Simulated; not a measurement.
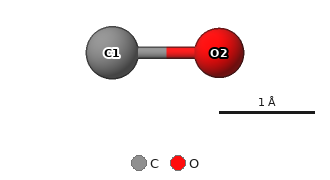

**Figure 1.** The starting structure (ball-and-stick view, seen on its broad side; atoms are numbered from 1 in the order of the input).

**CO (charge +1): geometry relaxation**

System: CO, charge +1, multiplicity 2.
Method: B3LYP/def2-TZVP, UKS, dispersion D4.

The starting geometry was optimised with B3LYP-D4/def2-TZVP. Figures and captions count atoms from 1; the log counts them from 0 in places.

## Input
```yaml
crystal:
  periodic: [false, false, false]
  atoms:
    - {symbol: C, position_ang: [0.480565, -0.155315, 0.247543]}
    - {symbol: O, position_ang: [-0.480565, 0.155315, -0.247543]}
basis:
  gaussian:
    orbitals: def2-TZVP
relax: {}
magnetization:
  spin_polarized: true
  initial_magnetization: 1
hamiltonian:
  xc: {name: B3LYP}
  dispersion: d4
total_charge: 1
```

Command:
```bash
dft run input.yaml --threads 1 --pin off --max-ram 3480MiB --events-out events.jsonl --progress --plain --runs-dir runs
```

## The program's output
```
The last accepted step is kept in runs//last_step.txt (removed where the run ends without a failure and the disk answers)
Functional definition: B3LYP
  name "B3LYP"
  parameter a0 = 0.2
  parameter ax = 0.72
  parameter ac = 0.81
  exchange = (1 - a0 - ax)*slater_x + ax*b88_x + a0*exact_x
  correlation = (1 - ac)*vwn_rpa_c + ac*lyp_c
331 factors; their error is unknown
mean field evaluation 1: about -3054.6051 eV, gradient 7.1e1 eV
mean field evaluation 2: about -2946.3254 eV, gradient 1.6e2 eV
mean field evaluation 4: about -3070.5022 eV, gradient 4.1e0 eV
mean field evaluation 8: about -3070.5659 eV, gradient 1.2e-1 eV
mean field evaluation 16: about -3070.5760 eV, gradient 1.3e-5 eV
mean field -3070.57601258 eV, -112.8415871512 hartree, gradient 1.3e-5 eV, S^2 0.765409; 0 other end points of the search recorded, 0 dependent functions left out
the calculation of the forces begins
reference -3070.57614399 eV, -112.8415919805 hartree; 7, 6 occupied and 55, 56 virtual orbitals, 331 factors
relax step   1: F+E_penalty+E_count = -3070.58749593 eV  Δ(F+E_penalty+E_count) = +0.000e0 eV  max|allowed force component| = 1.715e0 eV/Å  Δτ_max = 0.0000 Å  (30 SCF iters, accepted)
these checks for a lower state are left out or cut short: starts, cluster_reference, orbital_swaps, neighbouring_geometries, increment
331 factors; their error is unknown
mean field -3070.59242478 eV, -112.8421902884 hartree, gradient 7.9e-6 eV, S^2 0.764422; 0 other end points of the search recorded, 0 dependent functions left out
the calculation of the forces begins
reference -3070.59255537 eV, -112.8421950873 hartree; 7, 6 occupied and 55, 56 virtual orbitals, 331 factors
relax step   2: F+E_penalty+E_count = -3070.60391078 eV  Δ(F+E_penalty+E_count) = -1.641e-2 eV  max|allowed force component| = 1.923e-2 eV/Å  Δτ_max = 0.0081 Å  (34 SCF iters, accepted)
these checks for a lower state are left out or cut short: starts, cluster_reference, orbital_swaps, neighbouring_geometries, increment
331 factors; their error is unknown
mean field -3070.59242671 eV, -112.8421903594 hartree, gradient 3.2e-5 eV, S^2 0.764432; 0 other end points of the search recorded, 0 dependent functions left out
the calculation of the forces begins
reference -3070.59255731 eV, -112.8421951586 hartree; 7, 6 occupied and 55, 56 virtual orbitals, 331 factors
relax step   3: F+E_penalty+E_count = -3070.60391269 eV  Δ(F+E_penalty+E_count) = -1.902e-6 eV  max|allowed force component| = 8.104e-4 eV/Å  Δτ_max = 0.0001 Å  (22 SCF iters, accepted)
331 factors; their error is unknown
mean field evaluation 32: about -3070.5818 eV, gradient 9.1e-2 eV
```

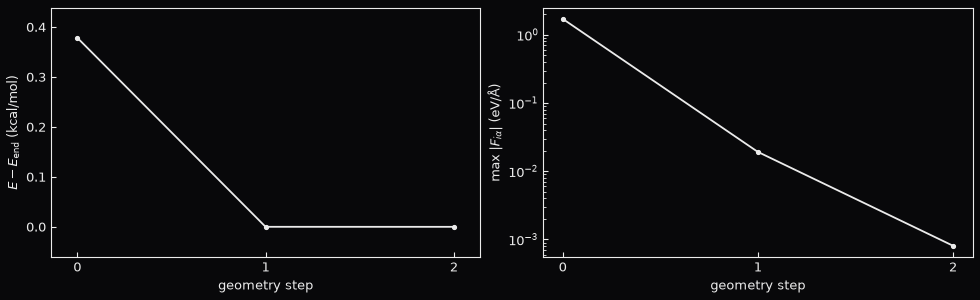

**Figure 2.** Progress of the relaxation, step by step (the first geometry is step 0 here and step 1 in the log). Over 2 geometry steps the energy falls by 0.38 kcal/mol. Largest force component: 1.7 eV/Å at the start, 0.00081 eV/Å at the end. The largest moves after the best rigid fit, 0.008 Å, are those of C1 and O2. By element the largest moves are C 0.008 Å, O 0.008 Å. Distances before and after: C1–O2 1.125 → 1.109 Å. (Atoms are counted from 1 in the order of the input.)

```
mean field -3070.59242671 eV, -112.8421903594 hartree, gradient 3.2e-5 eV, S^2 0.764432; 1 other end points of the search recorded, 0 dependent functions left out
the calculation of the forces begins
reference -3070.59255731 eV, -112.8421951586 hartree; 7, 6 occupied and 55, 56 virtual orbitals, 331 factors
Total energy: -3070.60404328 eV, -112.8426172604 hartree
Atom 0 at     0.473718    -0.153102     0.244016 Å, force    -0.000810     0.000262    -0.000417 eV/Å
Atom 1 at    -0.473718     0.153102    -0.244016 Å, force     0.000810    -0.000262     0.000417 eV/Å
Dipole moment:     0.485523    -0.156917     0.250097 e Å
```

## Trajectory as extended XYZ (Å, eV, eV/Å), 3 frames, from step=1 to step=3
```
2
Properties=species:S:1:pos:R:3:forces:R:3 step=1 energy=-3070.58750
C     0.4806   -0.1553    0.2475   -1.7153   0.5544  -0.8836
O    -0.4806    0.1553   -0.2475    1.7153  -0.5544   0.8836
2
Properties=species:S:1:pos:R:3:forces:R:3 step=2 energy=-3070.60391
C     0.4736   -0.1531    0.2440    0.0192  -0.0062   0.0099
O    -0.4736    0.1531   -0.2440   -0.0192   0.0062  -0.0099
2
Properties=species:S:1:pos:R:3:forces:R:3 step=3 energy=-3070.60391
C     0.4737   -0.1531    0.2440   -0.0008   0.0003  -0.0004
O    -0.4737    0.1531   -0.2440    0.0008  -0.0003   0.0004
```

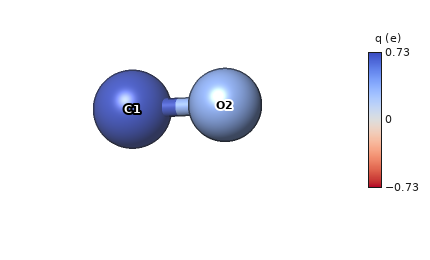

**Figure 3.** Mulliken charges, as the colour of each atom (ball-and-stick view, seen at a tilt; atoms are numbered from 1 in the order of the input). By element: C +0.70 and O +0.30 e.

## Key numbers

- outcome: converged
- total energy: −112.842617 hartree
- SCF energy: −112.842195 hartree
- dispersion energy: −0.000422 hartree
- basis functions: 62
- largest force: 0.001 eV/Å
- ⟨S²⟩: 0.764
- SCF solution under orbital rotations: stable
- hardware: 1 thread of Arm Neoverse V2, 24 GiB of memory available, shared host
- wall time: 2.9 s
- peak memory: 0.093 GiB
